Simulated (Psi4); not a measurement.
**Run report: C2H2S, field calculation**

System: C2H2S, SMILES C#CS.
Method: B2GP-PLYP/pcSseg-1, RKS, sfX2C, in an applied electric field (Psi4 1.11).

The geometry comes from this level: PBE0-D4/def2-TZVP.

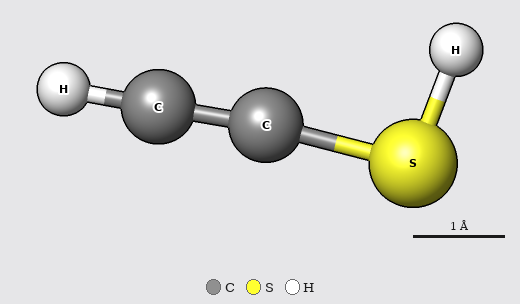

Fig. 1: The input geometry (ball-and-stick view, seen on its broad side).

**Key numbers**

```tsv
quantity	value
outcome	converged
total energy	−476.201982 hartree
SCF energy	−476.034591 hartree
basis functions	68
HOMO	−8.40 eV
LUMO	1.64 eV
hardware	1 thread of Intel Xeon (Granite Rapids), 192 GiB of memory available, shared host
wall time	2.6 s
peak memory	0.38 GiB
```

**Input file (job.py)**
```python
import psi4

psi4.set_memory('1600 MB')
psi4.set_num_threads(1)
psi4.core.set_output_file('c2h2s.out', False)

with open('c2h2s.xyz') as f:
    atoms = ''.join(f.readlines()[2:])
m = psi4.geometry('0 1\n' + atoms + 'symmetry c1\nno_reorient\nno_com')

options = {'reference': 'rks', 'scf_type': 'df', 'freeze_core': True, 'perturb_h': True, 'perturb_with': 'dipole', 'perturb_dipole': [0.0, 0.0, -0.005], 'relativistic': 'x2c'}
psi4.set_options(options)

E, wfn = psi4.energy("b2gpplyp/pcSseg-1", return_wfn=True)
print('E =', round(E, 9))
for k, v in sorted(psi4.core.scalar_variables().items()):
    print(f'{k:45s} {v:18.10f}')
```

**File c2h2s.xyz**
```
5
C2H2S
C     -1.196800    -0.342000     0.001900
C      0.000700    -0.223700     0.026100
S      1.678900    -0.197600     0.083400
H     -2.256800    -0.433400    -0.021800
H      1.823900     1.123100    -0.131000
```

Run as:
```bash
python job.py
```

**What the program printed**
```
Relativistic analytic gradients are not implemented yet, re-routing to finite differences.

   => Loading Basis Set <=

    Name: PCSSEG-1
    Role: ORBITAL
    Keyword: BASIS

         ---------------------------------------------------------
                                   SCF
                              RKS Reference
                        1 Threads,   1525 MiB Core
         ---------------------------------------------------------

  ==> Geometry <==

    Molecular point group: c1
    Full point group: C1

    Geometry (in Angstrom), charge = 0, multiplicity = 1:

       Center              X                  Y                   Z               Mass
    ------------   -----------------  -----------------  -----------------  -----------------
         C           -1.196800000000    -0.342000000000     0.001900000000    12.000000000000
         C            0.000700000000    -0.223700000000     0.026100000000    12.000000000000
         S            1.678900000000    -0.197600000000     0.083400000000    31.972071174400
         H           -2.256800000000    -0.433400000000    -0.021800000000     1.007825032230
         H            1.823900000000     1.123100000000    -0.131000000000     1.007825032230

  Running in c1 symmetry.

  Rotational constants: A =      3.55613  B =      0.14530  C =      0.13960 [cm^-1]
  Rotational constants: A = 106609.94582  B =   4356.10227  C =   4185.23560 [MHz]
  Nuclear repulsion =   78.986629704005381

  Charge       = 0
  Multiplicity = 1
  Electrons    = 30
  Nalpha       = 15
  Nbeta        = 15

  ==> Algorithm <==

  SCF Algorithm Type is DF.
  DIIS enabled.
  MOM disabled.
  Fractional occupation disabled.
  Guess Type is SAD.
  Energy threshold   = 1.00e-06
  Density threshold  = 1.00e-06
  Integral threshold = 1.00e-12

  ==> Primary Basis <==

  Basis Set: PCSSEG-1
    Blend: PCSSEG-1
    Number of shells: 30
    Number of basis functions: 68
    Number of Cartesian functions: 71
    Spherical Harmonics?: true
    Max angular momentum: 2

  ==> DFT Potential <==

   => LibXC <=

    Version 7.1.2

   => Composite Functional: B2GPPLYP <=

    B2GPPLYP Double Hybrid Exchange-Correlation Functional

    Deriv               =              1
    GGA                 =           TRUE
    Meta                =          FALSE

    Exchange Hybrid     =           TRUE
    MP2 Hybrid          =           TRUE

   => Exchange Functionals <=

    0.3500     XC_GGA_X_B88

   => Exact (HF) Exchange <=

    0.6500               HF

   => Correlation Functionals <=

    0.6400     XC_GGA_C_LYP

   => MP2 Correlation <=

    0.3600       MP2

   => LibXC Density Thresholds  <==

    XC_GGA_C_LYP:  1.00E-14
    XC_GGA_X_B88:  1.00E-15

   => Molecular Quadrature <=

    Radial Scheme          =       TREUTLER
    Pruning Scheme         =           NONE
    Nuclear Scheme         =       TREUTLER

    Blocking Scheme        =         OCTREE
    BS radius alpha        =              1
    Pruning alpha          =              1
    Radial Points          =             75
    Spherical Points       =            302
    Total Points           =         107472
    Total Blocks           =            843
    Max Points             =            256
    Max Functions          =             68
    Weights Tolerance      =       1.00E-15

   => Loading Basis Set <=

    Name: (PCSSEG-1 AUX)
    Role: JKFIT
    Keyword: DF_BASIS_SCF

   => Loading Basis Set <=

    Name: (PCSSEG-1 AUX)
    Role: DECON
    Keyword: BASIS_RELATIVISTIC

  ==> Integral Setup <==

  DFHelper Memory: AOs need 0.012 GiB; user supplied 0.954 GiB.
  SCF_SUBTYPE=INCORE selected. In-core MEM_DF algorithm will be used.
  Using in-core AOs.

  ==> MemDFJK: Density-Fitted J/K Matrices <==

    J tasked:                   Yes
    K tasked:                   Yes
    wK tasked:                   No
    Memory [MiB]:               976
    Algorithm:                 Core
    Schwarz Cutoff:           1E-12
    Mask sparsity (%):       3.4602
    Fitting Condition:        1E-10

   => Auxiliary Basis Set <=

  Basis Set: (PCSSEG-1 AUX)
    Blend: DEF2-UNIVERSAL-JKFIT
    Number of shells: 100
    Number of basis functions: 314
    Number of Cartesian functions: 373
    Spherical Harmonics?: true
    Max angular momentum: 4

  Cached 100.0% of DFT collocation blocks in 0.164 [GiB].

 OEINTS: Using relativistic (X2C) overlap, kinetic, and potential integrals.
  Perturbing V by -0.005000 mu(z).

  perturb_with = DIPOLE         ------------------------------------------------------------
         Spin-Free X2C Integrals at the One-Electron Level (SFX2C-1e)
         ------------------------------------------------------------

  ==> X2C Options <==

    Computational Basis: PCSSEG-1
    X2C Basis: (PCSSEG-1 AUX)
    The X2C Hamiltonian will be computed in the X2C Basis

    Perturbing V by -0.005000 mu(z).

    Comparing only 68 out of 120 elements of H_Dirac

    The 1-norm of |H_X2C - H_Dirac| is: 17.077384655144

    WARNING: The X2C and Dirac Hamiltonians have substatially different eigenvalues!
             This is probably caused by the recontraction of the basis set.

  Minimum eigenvalue in the overlap matrix is 4.9731250305E-04.
  Reciprocal condition number of the overlap matrix is 1.2018317019E-04.
    Using symmetric orthogonalization.

  ==> Pre-Iterations <==

  SCF Guess: Superposition of Atomic Densities via on-the-fly atomic UHF (no occupation information).

   -------------------------
    Irrep   Nso     Nmo
   -------------------------
     A         68      68
   -------------------------
    Total      68      68
   -------------------------

  ==> Iterations <==

                           Total Energy        Delta E     RMS |[F,P]|

   @DF-RKS iter SAD:  -475.46926867036143   -4.75469e+02   0.00000e+00
   @DF-RKS iter   1:  -475.91251550455348   -4.43247e-01   7.32346e-03 DIIS/ADIIS
   @DF-RKS iter   2:  -475.97331920012181   -6.08037e-02   4.87110e-03 DIIS/ADIIS
   @DF-RKS iter   3:  -476.03128317511005   -5.79640e-02   1.14392e-03 DIIS/ADIIS
   @DF-RKS iter   4:  -476.03406713378894   -2.78396e-03   4.48110e-04 DIIS/ADIIS
   @DF-RKS iter   5:  -476.03455010691420   -4.82973e-04   1.12082e-04 DIIS/ADIIS
   @DF-RKS iter   6:  -476.03458911538740   -3.90085e-05   1.89990e-05 DIIS
   @DF-RKS iter   7:  -476.03459112585239   -2.01046e-06   4.38742e-06 DIIS
   @DF-RKS iter   8:  -476.03459123581354   -1.09961e-07   1.25730e-06 DIIS
   @DF-RKS iter   9:  -476.03459125650625   -2.06927e-08   4.62567e-07 DIIS
  Energy and wave function converged.

  ==> Post-Iterations <==

   Electrons on quadrature grid:
      Ntotal   =   30.0000088835 ; deviation = 8.884e-06

    Orbital Energies [Eh]
    ---------------------

    Doubly Occupied:

       1A    -90.952788     2A    -10.812114     3A    -10.788528
       4A     -8.607448     5A     -6.374881     6A     -6.372309
       7A     -6.368327     8A     -0.977000     9A     -0.879347
      10A     -0.658108    11A     -0.585689    12A     -0.487758
      13A     -0.429420    14A     -0.360373    15A     -0.308583

    Virtual:

      16A      0.060231    17A      0.110587    18A      0.121444
      19A      0.128182    20A      0.149581    21A      0.366839
      22A      0.387624    23A      0.431696    24A      0.473761
      25A      0.481604    26A      0.493788    27A      0.545986
      28A      0.616259    29A      0.635869    30A      0.644538
      31A      0.655145    32A      0.742601    33A      0.796426
      34A      0.820297    35A      0.850408    36A      0.922305
      37A      1.071721    38A      1.143757    39A      1.345172
      40A      1.437416    41A      1.622994    42A      1.627930
      43A      1.675627    44A      1.676749    45A      2.074147
      46A      2.077854    47A      2.094337    48A      2.113874
      49A      2.190263    50A      2.257141    51A      2.407071
      52A      2.731179    53A      2.924955    54A      2.945936
      55A      3.079557    56A      3.228143    57A      3.231592
      58A      3.505654    59A      3.506429    60A      3.830469
      61A      3.890505    62A      3.975959    63A      4.000279
      64A      4.142500    65A      4.481701    66A     19.195504
      67A     19.312524    68A     19.404587

    Final Occupation by Irrep:
              A
    DOCC [    15 ]
    NA   [    15 ]
    NB   [    15 ]

  @DF-RKS Final Energy:  -476.03459125650625

   => Energetics <=

    Nuclear Repulsion Energy =             78.9866297040053809
    One-Electron Energy =                -810.5639475808072802
    Two-Electron Energy =                 268.8839231567049524
    DFT Exchange-Correlation Energy =     -13.3411965364093366
    Empirical Dispersion Energy =           0.0000000000000000
    VV10 Nonlocal Energy =                  0.0000000000000000
    Total Energy =                       -476.0345912565062463

Computation Completed

Properties will be evaluated at   0.000000,   0.000000,   0.000000 [a0]

Properties computed using the SCF density matrix

 Multipole Moments:

 ------------------------------------------------------------------------------------
     Multipole            Electronic (a.u.)      Nuclear  (a.u.)        Total (a.u.)
 ------------------------------------------------------------------------------------

 L = 1.  Multiply by 2.5417464519 to convert [e a0] to [Debye]
 Dipole X            :        -36.4618722           36.3827081           -0.0791641
 Dipole Y            :         11.4769927          -11.0853224            0.3916703
 Dipole Z            :         -2.5313193            2.5503744            0.0190550
 Magnitude           :                                                    0.4000446

 ------------------------------------------------------------------------------------

	total time  =          2 seconds =       0.03 minutes

   => Loading Basis Set <=

    Name: (PCSSEG-1 AUX)
    Role: RIFIT
    Keyword: DF_BASIS_MP2

	 --------------------------------------------------------
	                          DF-MP2
	      2nd-Order Density-Fitted Moller-Plesset Theory
	              RMP2 Wavefunction,   1 Threads

	 --------------------------------------------------------

   => Auxiliary Basis Set <=

  Basis Set: (PCSSEG-1 AUX)
    Blend: DEF2-SVP-RI
    Number of shells: 64
    Number of basis functions: 186
    Number of Cartesian functions: 213
    Spherical Harmonics?: true
    Max angular momentum: 3

	 --------------------------------------------------------
	                 NBF =    68, NAUX =   186
	 --------------------------------------------------------
	   CLASS    FOCC     OCC    AOCC    AVIR     VIR    FVIR
	   PAIRS       7      15       8      53      53       0
	 --------------------------------------------------------

	-----------------------------------------------------------
	 ==================> DF-MP2 Energies <====================
	-----------------------------------------------------------
	 Reference Energy          =    -476.0345912565062463 [Eh]
	 Singles Energy            =      -0.0000000000000000 [Eh]
	 Same-Spin Energy          =      -0.1171369575413511 [Eh]
	 Opposite-Spin Energy      =      -0.3478371800113907 [Eh]
	 Correlation Energy        =      -0.4649741375527418 [Eh]
	 Total Energy              =    -476.4995653940590046 [Eh]
	-----------------------------------------------------------
	 ================> DF-SCS-MP2 Energies <==================
	-----------------------------------------------------------
	 SCS Same-Spin Scale       =       0.3333333333333333 [-]
	 SCS Opposite-Spin Scale   =       1.2000000000000000 [-]
	 SCS Same-Spin Energy      =      -0.0390456525137837 [Eh]
	 SCS Opposite-Spin Energy  =      -0.4174046160136688 [Eh]
	 SCS Correlation Energy    =      -0.4564502685274525 [Eh]
	 SCS Total Energy          =    -476.4910415250337223 [Eh]
	-----------------------------------------------------------

    B2GPPLYP Energy Summary
    -----------------------
    DFT Reference Energy                  =  -476.0345912565062463
    Scaled MP2 Correlation                =    -0.1673906895189871
    @Final double-hybrid DFT total energy =  -476.2019819460252279

	total time  =          0 seconds =       0.00 minutes
```

**Standard output**
```
E = -476.201981946
B2GPPLYP DOUBLE-HYBRID CORRECTION ENERGY           -0.1673906895
B2GPPLYP TOTAL ENERGY                            -476.2019819460
CURRENT ENERGY                                   -476.2019819460
CURRENT REFERENCE ENERGY                         -476.0345912565
DD SOLVATION ENERGY                                 0.0000000000
DFT FUNCTIONAL TOTAL ENERGY                      -476.0345912565
DFT TOTAL ENERGY                                 -476.2019819460
DFT VV10 ENERGY                                     0.0000000000
DFT XC ENERGY                                     -13.3411965364
DOUBLE-HYBRID CORRECTION ENERGY                    -0.1673906895
GRID ELECTRONS ALPHA                               15.0000044418
GRID ELECTRONS BETA                                15.0000044418
GRID ELECTRONS TOTAL                               30.0000088835
NUCLEAR REPULSION ENERGY                           78.9866297040
ONE-ELECTRON ENERGY                              -810.5639475808
PCM POLARIZATION ENERGY                             0.0000000000
PE ENERGY                                           0.0000000000
SCF ITERATION ENERGY                             -476.0345912565
SCF ITERATIONS                                      9.0000000000
SCF TOTAL ENERGY                                 -476.0345912565
TWO-ELECTRON ENERGY                               268.8839231567
XC GRID RADIAL POINTS                              75.0000000000
XC GRID SPHERICAL POINTS                          302.0000000000
XC GRID TOTAL POINTS                           107472.0000000000
```

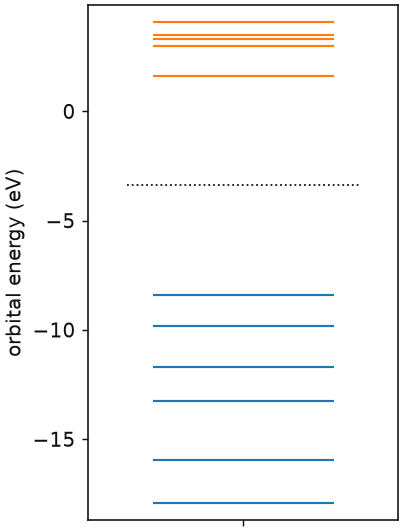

Fig. 2: Orbital energies near the frontier; the dotted line parts filled from empty levels, and levels within 0.02 eV of each other stand side by side. Highest filled −8.40 eV, lowest empty 1.64 eV, 10.04 eV apart.
